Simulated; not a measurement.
# Single-point calculation, with input and output: LaTlO2

- system: LaTlO2 (8 atoms in the cell)
- method: DFT, PBE, plane waves, PAW, no spin polarisation

The structure was built on a prototype by a generator; it need not be a known phase. The geometry comes from this level: r2SCAN (a point of a series of volumes). It belongs to a series of runs on one base structure; here: volume +12%. Figures and captions count atoms from 1; the log counts them from 0 in places.

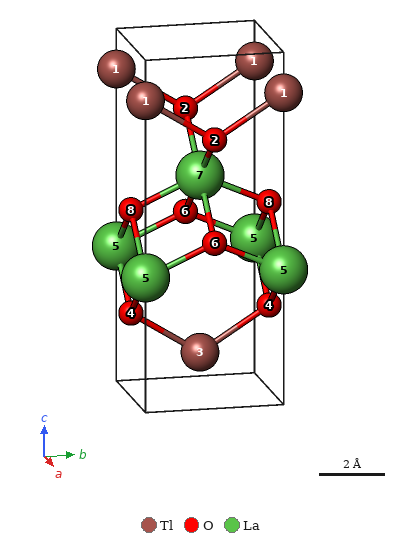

*The input geometry (ball-and-stick view of the cell of the calculation, seen slightly off an axis; atoms are numbered from 1 in the order of the input). An atom can appear more than once, as a periodic image.*

Near neighbours in the periodic cell (some may lie outside the picture): Tl has 2 O at 2.58 Å; O has 2 La at 2.58 Å and 2 Tl at 2.58 Å; La has 6 O at 2.39 to 2.60 Å; O has 4 La at 2.39 to 2.60 Å.

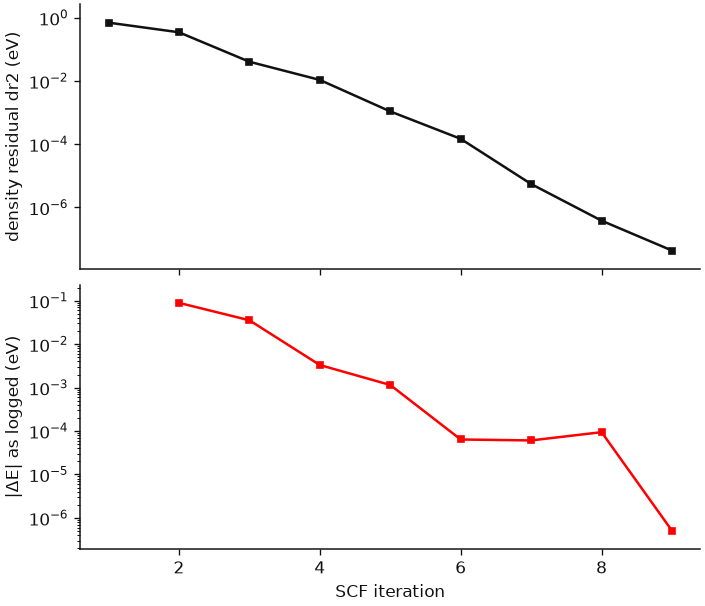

*Convergence of the self-consistent field: density residual dr2 and size of the energy change against the SCF iteration.*

The residual falls at every step.

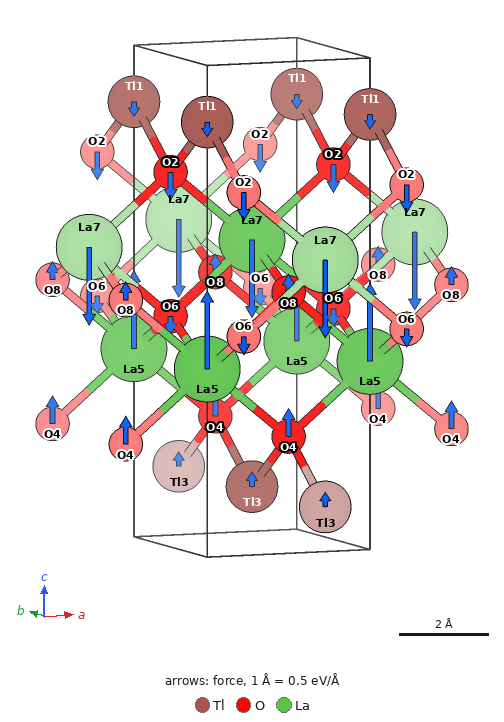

*Forces on the atoms as blue arrows (ball-and-stick view of the cell of the calculation, seen slightly off an axis; neighbours outside the cell are drawn fainter; atoms are numbered from 1 in the order of the input).*

The largest act on La5, La7 (0.90 eV/Å); O2, O4 (0.33 eV/Å). 

The input and output of the run follow.

## Input
```yaml
crystal:
  lattice:
    - [3.9945899802, 0.0, 0.0]
    - [0.0, 4.370096923, 0.0]
    - [0.0, 0.0, 11.2270636208]
  atoms:
    - { symbol: Tl, position: [0.0, 0.0, 0.8849813511] }
    - { symbol: O, position: [0.0, 0.5, 0.7624884353] }
    - { symbol: Tl, position: [0.5, 0.5, 0.1150186489] }
    - { symbol: O, position: [0.5, 0.0, 0.2375115647] }
    - { symbol: La, position: [0.0, 0.0, 0.3826520493] }
    - { symbol: O, position: [0.0, 0.5, 0.4693710927] }
    - { symbol: La, position: [0.5, 0.5, 0.6173479507] }
    - { symbol: O, position: [0.5, 0.0, 0.5306289073] }
kpoints:
  mp_grid: { grid: [4, 2, 2] }
hamiltonian:
  xc: pbe
scf:
  occupations: { method: fermi_dirac, width: 0.02 }
  n_extra_bands: 6
output:
  forces: true
  stress: true
  eigenvalues: true
basis:
  ecutwfc: 260
```

Run as:
```bash
dft run input.yaml --threads 2 --pin off --max-ram 3686MiB --backend cpu --events-out ev --progress --plain --runs-dir out
```

## Output
```
Warning: basis.ecutwfc = 260 eV is below the records' recommended 420 eV, and the density's cutoff is lower with it unless basis.ecutrho_ratio is high enough to keep the records' density cutoff: compare with a run at a higher cutoff
scf.n_extra_bands = 6 over 36 filled bands (N_el = 72.0): the run solves 42 bands
Engine: dft, aarch64-unknown-linux-gnu
Pseudopotentials: kind: paw
Pseudopotential: Tl, paw, valence charge 13, recommended cutoff 420 eV (normal), Tl.paw
Pseudopotential: O, paw, valence charge 6, recommended cutoff 420 eV (normal), O.paw
Pseudopotential: La, paw, valence charge 11, recommended cutoff 420 eV (normal), La.paw
Functional definition: PBE
  parameter kappa = 0.804
  parameter beta = 0.06672455060314922
  exchange = pbe_x(kappa = kappa, mu = beta*pi^2/3)
  correlation = pbe_c(beta = beta)
Crystal: 8 atoms, lattice volume = 195.988 Å³
Basis set: ecut = 260 eV, 1865 PW (Γ), exchange–correlation on 48×48×120 points (8 copies of the dense FFT grid, shifted against one another)
Bands: 42, of which v1, the nominal top of the filled ones, is band 36 counted from 1 (35 counted from 0)
Symmetry: 8 space group operations
Space group: Pmmn (ITA 59), of the structure as read, at distance tolerance 5.8e-5 Å
k-points: 12 of 16
Non-local potential: Tl, projectors of the file, l = 0: 2, l = 1: 2, l = 2: 2, l = 3: 1
Non-local potential: O, projectors of the file, l = 0: 2, l = 1: 2, l = 2: 1
Non-local potential: La, projectors of the file, l = 0: 3, l = 1: 2, l = 2: 2, l = 3: 3
PAW form: soft (Blöchl's): semilocal exchange-correlation on the pseudo side does not see the compensation charge
PAW one-centre angular grid: Tl, 590 points (default); XC on 64 Gauss nodes
PAW one-centre angular grid: O, 110 points (default); XC on 64 Gauss nodes
PAW one-centre angular grid: La, 590 points (default); XC on 64 Gauss nodes
Initial density: superposition of atomic densities (neutral atoms: chi_scale 0, normalization atom), corrected by the library's trained network
Initial wavefunctions: pseudopotential atomic-orbital guess
Functional: x = pbe(κ = 0.804, μ = 0.2195149727645171), c = pbe(β = 0.06672455060314922)
SCF iter   1: F=—  HF=-37659.544995 eV  |F-HF|=—  |Δ(HF+E_count)|=         —  Δρ=2.98e-2  dr2=7.00e-1  ethr=1.77e-3  ⟨swp⟩=7.7  Hψ=2286  notcnv=0
preconditioner: auto → Resta (q_TF=auto, 2.309 Å⁻¹)  ε∞=4.6  [insulator: Δε(μ)=1.050 eV  Ē_g=11.513 eV  σ=0.020 eV  W_gap=1.00  n_scr=48 (ndim 8)  ℏωp=21.9 eV  f_vac=0.064  D(μ)=0.00/eV (n_scr^D=0)  ε∞_Penn≈4.6]
SCF iter   2: F=—  HF=-37659.455626 eV  |F-HF|=—  |Δ(HF+E_count)|=   8.94e-2  Δρ=1.30e-2  dr2=3.47e-1  ethr=9.72e-4  ⟨swp⟩=3.6  Hψ=1108  notcnv=0  defer=19
SCF iter   3: F=—  HF=-37659.420119 eV  |F-HF|=—  |Δ(HF+E_count)|=   3.55e-2  Δρ=7.35e-3  dr2=4.06e-2  ethr=4.81e-4  ⟨swp⟩=2.6  Hψ=701  notcnv=0  defer=21
SCF iter   4: F=—  HF=-37659.423428 eV  |F-HF|=—  |Δ(HF+E_count)|=   3.31e-3  Δρ=2.61e-3  dr2=1.08e-2  ethr=5.64e-5  ⟨swp⟩=3.8  Hψ=1048  notcnv=0  defer=21
SCF iter   5: F=—  HF=-37659.422280 eV  |F-HF|=—  |Δ(HF+E_count)|=   1.15e-3  Δρ=5.55e-4  dr2=1.09e-3  ethr=1.50e-5  ⟨swp⟩=2.8  Hψ=911  notcnv=0  defer=21
SCF iter   6: F=—  HF=-37659.422344 eV  |F-HF|=—  |Δ(HF+E_count)|=   6.39e-5  Δρ=1.95e-4  dr2=1.48e-4  ethr=1.51e-6  ⟨swp⟩=2.3  Hψ=791  notcnv=0  defer=21
SCF iter   7: F=—  HF=-37659.422405 eV  |F-HF|=—  |Δ(HF+E_count)|=   6.08e-5  Δρ=4.29e-5  dr2=5.51e-6  ethr=2.06e-7  ⟨swp⟩=2.0  Hψ=808  notcnv=0  defer=21
SCF iter   8: F=—  HF=-37659.422499 eV  |F-HF|=—  |Δ(HF+E_count)|=   9.42e-5  Δρ=1.21e-5  dr2=3.82e-7  ethr=7.66e-9  ⟨swp⟩=2.0  Hψ=870  notcnv=0  defer=21
SCF iter   9: F=-37659.422500 eV  HF=-37659.422500 eV  |F-HF|=2.24e-8  |Δ(HF+E_count)|=   5.06e-7  Δρ=3.26e-6  dr2=4.34e-8  ethr=1.39e-10  ⟨swp⟩=14.8  Hψ=2478  notcnv=0
SCF 1 converged in 9 iterations: F = -37659.422500 eV  dr2 = 4.34e-8
  greatest PAW one-centre occupation: 0.979 electrons in one spin orbital (limit 2), on the Tl atom at site 2 (counted from 0), in its partial waves of l = 2
SCF converged after 9 iterations
Free energy (F): -37659.422500 eV
Harris-Foulkes:  -37659.422500 eV  (|F-HF|=2.24e-8)
Internal energy: -37659.422500 eV  (E = F + TS)
E sigma→0 (E₀):  -37659.422500 eV
Fermi energy:    6.348479 eV
--- Per-component energies (eV) ---
  E_band       = -237.724283
  E_kinetic    = 1761.859183
  E_local      = -4834.079770  (includes V_loc(G=0)·N_el)
  E_nonlocal   = 992.409564
  E_hartree    = 1803.099968
  E_xc         = -1040.453666
  E_vxc        = -961.897180  (∫ρ·V_xc dr)
  E_paw        = -31780.663578  (= ΣΔE_a)
  E_vpaw       = -802.268469  (= ΣTr[D̂ρ^β])
  E_aug_tail   = 0.051913  (compensation charges beyond the density's cutoff)
  E_ewald      = -4561.646114
  E_smearing   = -0.000000  (= −TS)
  E_closure    = 0.000000  (closes the sum)
  Σ components = -37659.422500   (vs F -37659.422500, Δ=0.00e0)
--- Forces (eV/Å), atoms counted from 1 ---
  atom   1  Tl     0.00000000     0.00000000    -0.17422207
  atom   2  O      0.00000000     0.00000000    -0.32968125
  atom   3  Tl     0.00000000     0.00000000     0.17422207
  atom   4  O      0.00000000     0.00000000     0.32968125
  atom   5  La     0.00000000     0.00000000     0.89851822
  atom   6  O      0.00000000     0.00000000    -0.21653698
  atom   7  La     0.00000000     0.00000000    -0.89851822
  atom   8  O      0.00000000     0.00000000     0.21653698
  max |Σ_I F_I| component: 1.11e-16 eV/Å
--- Stress (GPa, compression-positive) ---
       -5.250783       0.000000       0.000000
        0.000000      -4.237159       0.000000
        0.000000       0.000000      -5.356470
  P = ⅓ Tr σ = -4.9481 GPa (-49.481 kbar)
--- Band table (eV; the first three rows and the last of 12) ---
  k-point 0: bands = ["-24.1955", "-24.0898", "-10.8441", "-10.0625", "-9.7410", "-9.6517", "-8.1111", "-7.8096", "-7.7620", "-7.5224", "-7.2973", "-6.5712", "-4.8227", "-4.7460", "-4.7212", "-4.6543", "-4.5829", "-4.5787", "-4.5379", "-4.5196", "-4.4735", "-4.4502", "0.0153", "1.7571", "3.9082", "3.9967", "4.0527", "4.1157", "4.6442", "4.7521", "4.8868", "5.3612", "5.3759", "5.6274", "5.6589", "5.8631", "7.6886", "9.6945", "10.5226", "10.6788", "10.6818", "10.7067"]
  k-point 1: bands = ["-24.1953", "-24.0901", "-10.8439", "-10.0645", "-9.7394", "-9.6521", "-8.1164", "-7.8093", "-7.7627", "-7.5252", "-7.2999", "-6.5719", "-4.8249", "-4.7486", "-4.7250", "-4.6509", "-4.5814", "-4.5711", "-4.5405", "-4.5176", "-4.4802", "-4.4538", "0.0192", "1.7340", "3.9114", "4.0073", "4.1385", "4.1391", "4.5553", "4.7175", "4.9586", "5.4045", "5.4290", "5.4386", "5.6029", "5.8454", "7.9006", "9.3945", "10.5524", "10.6777", "10.6960", "10.7232"]
  k-point 2: bands = ["-24.1179", "-24.1179", "-10.9949", "-10.9949", "-9.9860", "-9.9860", "-7.6208", "-7.6208", "-7.4698", "-7.4698", "-6.3601", "-6.3601", "-4.8123", "-4.8123", "-4.7047", "-4.7047", "-4.5722", "-4.5722", "-4.4674", "-4.4674", "-4.3911", "-4.3911", "0.6221", "0.6221", "4.0553", "4.0553", "4.3014", "4.3014", "4.6075", "4.6075", "4.8877", "4.8877", "5.3127", "5.3127", "5.4367", "5.4367", "8.8916", "8.8916", "10.3972", "10.3972", "10.5876", "10.5876"]
  k-point 11: bands = ["-24.0740", "-24.0740", "-11.0663", "-11.0663", "-10.1021", "-10.1021", "-7.9336", "-7.9336", "-7.4895", "-7.4895", "-6.1868", "-6.1868", "-4.7491", "-4.7491", "-4.6928", "-4.6928", "-4.6249", "-4.6249", "-4.4280", "-4.4280", "-4.3729", "-4.3729", "1.3933", "1.3933", "3.8473", "3.8473", "4.7474", "4.7474", "4.9758", "4.9758", "5.2239", "5.2239", "5.2673", "5.2673", "5.6062", "5.6062", "6.8472", "6.8472", "10.2376", "10.2376", "10.5985", "10.5985"]
```

## Key numbers

- outcome: converged
- space group (tolerance 0.01 Å): Pmmn (59)
- electrons treated: 72
- free energy: −37659.4225 eV
- Fermi energy: 6.348 eV
- gap on the k-point mesh: 0.98 eV
- pressure: −4.95 GPa
- largest force (length of the vector): 0.899 eV/Å
- hardware: 2 threads of Arm Neoverse V2, 24 GiB of memory available, shared host
- wall time: 1.9 s (CPU time 3.6 s)
- peak memory: 0.39 GiB

Warnings of the run: the cutoff is below the recommended one. So coarse a mesh can miss the band edges, so the true gap of this method can be much smaller, or zero. Spin–orbit coupling is left out, which matters for Tl. The k-point mesh is coarse for a cell of this size, so the results may not be converged.
